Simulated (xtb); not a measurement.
**One shape, several levels: CH7B3O+ (B3H7(CO))**

Aim: a comparison of 3 runs (GFN2-xTB, GFN0-xTB, GFN1-xTB) of CH7B3O+ (B3H7(CO)). 

The calculation is run with xtb 6.7.1.

7 further runs of the same task are left out: 7 set aside as unsound or not needed.

## 1. Starting point

The species is CH7B3O+ (12 atoms), meant as a doublet with charge +1. The shape is that of a GFN2-xTB optimisation. That shape belongs to the parent species and isn't relaxed for this state.

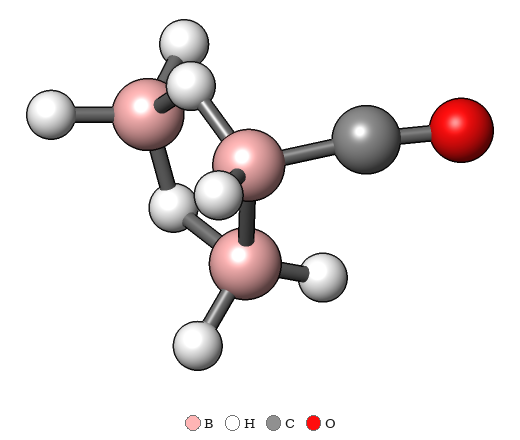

Viewed from a chosen angle; boron pink, hydrogen white, carbon grey, oxygen red.

## 2. Energy and forces at GFN2-xTB (run 1)

File geom.xyz:

```xyz
12

B     -0.772340    -0.951700     0.696360
B     -0.338290     1.081830     0.143510
H     -0.990640     0.255300     0.980290
B      0.350140    -0.173050    -0.929530
C      1.724080     0.138150    -0.594550
O      2.777690     0.517360    -0.311440
H      0.011040    -1.241720    -0.379180
H     -1.798520    -1.444150     0.398260
H     -0.165240    -1.431550     1.584420
H     -1.181720     1.693680    -0.404530
H      0.335800     1.711530     0.878890
H      0.048000    -0.155690    -2.062500
```

Command:

```console
$ xtb geom.xyz --grad --gfn2 --json -c 1 -u 1 | tee out.txt
```

The log of the run:

```text
* xtb version 6.7.1
[...]
          :  # basis functions                  27          :
[...]
          :  # electrons                        25          :
[...]
          :  Hamiltonian                  GFN2-xTB          :
[...]
          :  net charge                          1          :
          :  unpaired electrons                  1          :
[...]
   *** convergence criteria satisfied after 18 iterations ***
[...]
         ::                     SUMMARY                     ::
         :::::::::::::::::::::::::::::::::::::::::::::::::::::
         :: total energy             -12.927329732826 Eh    ::
         :: gradient norm              0.102871378060 Eh/a0 ::
         :: HOMO-LUMO gap              2.850835644873 eV    ::
         ::.................................................::
         :: SCC energy               -13.088663038226 Eh    ::
         :: -> isotropic ES            0.148781356281 Eh    ::
         :: -> anisotropic ES         -0.012137265255 Eh    ::
         :: -> anisotropic XC          0.005575085137 Eh    ::
         :: -> dispersion             -0.004916039944 Eh    ::
         :: repulsion energy           0.161333305400 Eh    ::
         :: add. restraining           0.000000000000 Eh    ::
         :: total charge               1.000000000000 e     ::
         :::::::::::::::::::::::::::::::::::::::::::::::::::::
[...]
        13        1.0162           -0.6080943             -16.5471 (HOMO)
        14                         -0.5033280             -13.6963 (LUMO)
[...]
     #   Z          covCN         q      C6AA      α(0)
     1   5 B        4.123     0.102    20.931     7.372
     2   5 B        3.848     0.151    20.129     7.231
     3   1 H        1.635     0.141     1.445     1.877
     4   5 B        3.985     0.102    20.935     7.372
     5   6 C        1.790     0.238    25.666     8.188
     6   8 O        0.856    -0.003    15.156     5.220
     7   1 H        1.609     0.169     1.259     1.752
     8   1 H        0.937     0.015     2.801     2.617
     9   1 H        0.936    -0.003     3.113     2.758
    10   1 H        0.936     0.028     2.611     2.526
    11   1 H        0.936    -0.017     3.367     2.869
    12   1 H        0.938     0.076     2.016     2.220
[...]
          | TOTAL ENERGY              -12.927329732826 Eh   |
          | GRADIENT NORM               0.102871378060 Eh/α |
          | HOMO-LUMO GAP               2.850835644873 eV   |
           -------------------------------------------------
[...]
```

Standard error:

```text
normal termination of xtb
```

Run time: 0.029 s. Hardware: 1 thread of Intel Xeon Platinum 8488C (Sapphire Rapids), shared host.

## 3. Energy and forces at GFN0-xTB (run 2)

File coord:

```
$coord
     -1.459511075093     -1.798452352806      1.315929684144  b
     -0.639275450700      2.044362413404      0.271194596145  b
     -1.872038288099      0.482447079617      1.852479622709  h
      0.661668705276     -0.327017105866     -1.756557124623  b
      3.258039016945      0.261065664117     -1.123536667396  c
      5.249073359112      0.977668707836     -0.588536304253  o
      0.020862576416     -2.346510723470     -0.716546351936  h
     -3.398710229662     -2.729047982878      0.752602326393  h
     -0.312258344833     -2.705237433708      2.994119866380  h
     -2.233127155993      3.200591342756     -0.764450909195  h
      0.634570032649      3.234322954081      1.660861393672  h
      0.090706853982     -0.294211460343     -3.897560132041  h
$end
```

Command:

```console
$ xtb --grad --gfn 0 -c 1 -u 1 --parallel 1 -- coord | tee run.log
```

The log of the run:

```text
* xtb version 6.7.1
[...]
          :  # basis functions                  34          :
[...]
          :  # electrons                        25          :
[...]
 Zeroth order Hamiltonian       ...        0 min,  0.000 sec ( 11.138%)
[...]
         ::                     SUMMARY                     ::
         :::::::::::::::::::::::::::::::::::::::::::::::::::::
         :: total energy             -11.461127812373 Eh    ::
         :: gradient norm              0.171412699584 Eh/a0 ::
         :: HOMO-LUMO gap              2.738247673014 eV    ::
         ::.................................................::
         :: H0 energy                -12.935698963867 Eh    ::
         :: repulsion energy           0.179442460900 Eh    ::
         :: electrostat energy         1.321552854514 Eh    ::
         :: -> Gsolv                   0.000000000000 Eh    ::
         ::    -> Gsasa                0.000000000000 Eh    ::
         ::    -> Gshift               0.000000000000 Eh    ::
         :: dispersion energy         -0.002346823687 Eh    ::
         :: short-range corr.         -0.024077340233 Eh    ::
         :: add. restraining           0.000000000000 Eh    ::
         :: total charge               1.000000000000 e     ::
         :::::::::::::::::::::::::::::::::::::::::::::::::::::
[...]
        13        1.0000           -0.3684724             -10.0266 (HOMO)
        14                         -0.2678436              -7.2884 (LUMO)
[...]
     #   Z          covCN         q      C6AA      α(0)
     1   5 b        4.123    -0.361    45.328    10.738
     2   5 b        3.848    -0.255    41.385    10.262
     3   1 h        1.635     0.248     0.878     1.463
     4   5 b        3.985    -0.241    40.861    10.195
     5   6 c        1.790     0.397    23.028     7.747
     6   8 o        0.856    -0.258    18.971     5.844
     7   1 h        1.609     0.245     0.892     1.475
     8   1 h        0.937     0.248     0.886     1.471
     9   1 h        0.936     0.249     0.882     1.468
    10   1 h        0.936     0.241     0.912     1.493
    11   1 h        0.936     0.242     0.907     1.489
    12   1 h        0.938     0.244     0.899     1.482
[...]
          | TOTAL ENERGY              -11.461127812373 Eh   |
          | GRADIENT NORM               0.171412699584 Eh/α |
          | HOMO-LUMO GAP               2.738247673014 eV   |
           -------------------------------------------------
[...]
```

Standard error:

```text
normal termination of xtb
```

It took 0.03 s on 1 thread of Intel Xeon Platinum 8488C (Sapphire Rapids), shared host.

## 4. Energy and gradient at GFN1-xTB (run 3)

File mol.xyz:

```xyz
12

B     -0.77234000    -0.95170000     0.69636000
B     -0.33829000     1.08183000     0.14351000
H     -0.99064000     0.25530000     0.98029000
B      0.35014000    -0.17305000    -0.92953000
C      1.72408000     0.13815000    -0.59455000
O      2.77769000     0.51736000    -0.31144000
H      0.01104000    -1.24172000    -0.37918000
H     -1.79852000    -1.44415000     0.39826000
H     -0.16524000    -1.43155000     1.58442000
H     -1.18172000     1.69368000    -0.40453000
H      0.33580000     1.71153000     0.87889000
H      0.04800000    -0.15569000    -2.06250000
```

Command:

```console
$ xtb mol.xyz --grad --chrg 1 -u 1 --json --gfn 1 -P 1 > xtb.out
```

The log of the run:

```text
* xtb version 6.7.1
[...]
          :  # basis functions                  34          :
[...]
          :  # electrons                        25          :
[...]
          :  Hamiltonian                  GFN1-xTB          :
[...]
          :  net charge                          1          :
          :  unpaired electrons                  1          :
[...]
   *** convergence criteria satisfied after 18 iterations ***
[...]
         ::                     SUMMARY                     ::
         :::::::::::::::::::::::::::::::::::::::::::::::::::::
         :: total energy             -14.092582645841 Eh    ::
         :: gradient norm              0.118877415940 Eh/a0 ::
         :: HOMO-LUMO gap              3.086054016716 eV    ::
         ::.................................................::
         :: SCC energy               -14.276216201580 Eh    ::
         :: -> electrostatic           0.146368191448 Eh    ::
         :: repulsion energy           0.187459924617 Eh    ::
         :: dispersion energy         -0.003826368878 Eh    ::
         :: halogen bond corr.         0.000000000000 Eh    ::
         :: add. restraining           0.000000000000 Eh    ::
         :: total charge               1.000000000000 e     ::
         :::::::::::::::::::::::::::::::::::::::::::::::::::::
[...]
        13        1.0948           -0.6641165             -18.0715 (HOMO)
        14                         -0.5507061             -14.9855 (LUMO)
[...]
          | TOTAL ENERGY              -14.092582645841 Eh   |
          | GRADIENT NORM               0.118877415940 Eh/α |
          | HOMO-LUMO GAP               3.086054016716 eV   |
           -------------------------------------------------
[...]
```

Standard error:

```text
normal termination of xtb
```

Wall time 0.034 s (1 thread of Intel Xeon Platinum 8488C (Sapphire Rapids), shared host).

## 5. The series

| run | level | energy (Eh) | HOMO energy (eV) | LUMO energy (eV) | dispersion energy (kJ/mol) | wall time |
| --- | --- | --- | --- | --- | --- | --- |
| 1 | GFN2-xTB | -12.927330 | -16.55 | -13.70 | -12.91 | 0.029 s |
| 2 | GFN0-xTB | -11.461128 | -10.03 | -7.29 | -6.16 | 0.03 s |
| 3 | GFN1-xTB | -14.092583 | -18.07 | -14.99 | -10.05 | 0.034 s |

## 6. Results

| quantity | value |
| --- | --- |
| run 3: total energy | -14.09258 Eh |
| run 3: HOMO energy (partly filled) | -18.07 eV |
| run 3: LUMO energy | -14.99 eV |
| run 3: dispersion energy | -10.05 kJ/mol |
| run 3: largest force on an atom | 4.811 eV/Å |

In words: Force-field and semi-empirical energies have zeros of their own, so their totals don't compare. All runs together took 0.093 s, the longest 0.034 s.
